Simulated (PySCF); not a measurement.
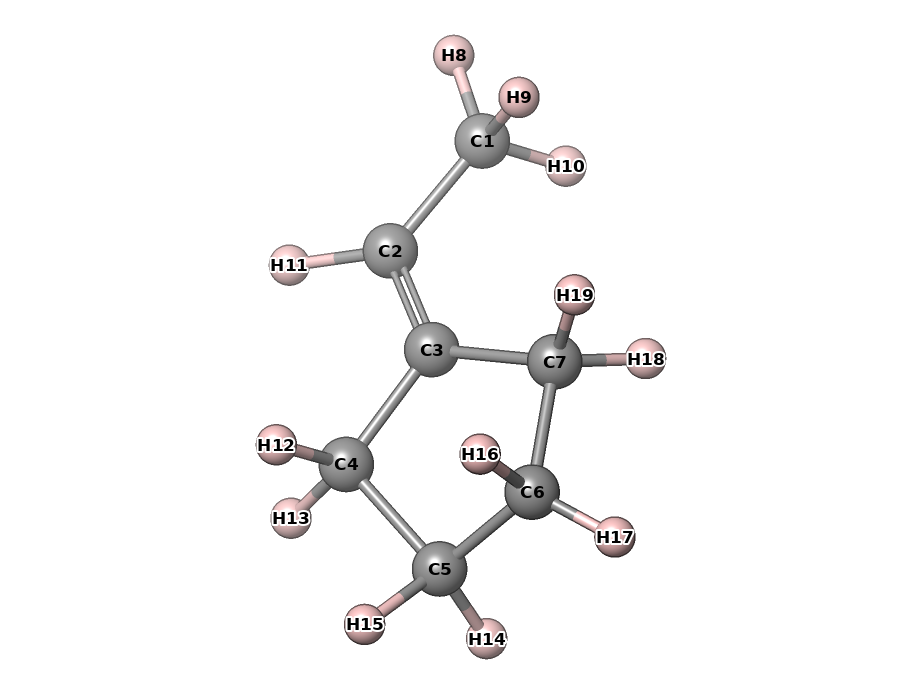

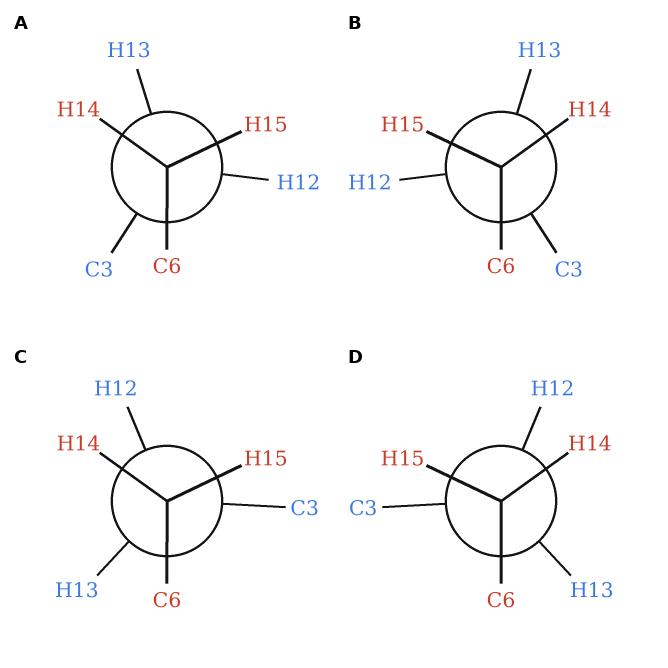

Depth is shown by fading: the farther an atom, the more it takes the colour of the background. Bonds that would overlap in a projection are set slightly apart. Geometry: a frame of a GFN2-xTB molecular-dynamics simulation, not a minimum.

**Which Newman projection shows the view along C5–C4, with C5 in front?**

A. The torsion angle C6–C5–C4–C3 is 33°, synclinal (gauche).

Time and hardware: the PBE0/pcSseg-1 NMR shielding run behind this (19 atoms in its input) took 66 s of wall time on one thread (processor not recorded).
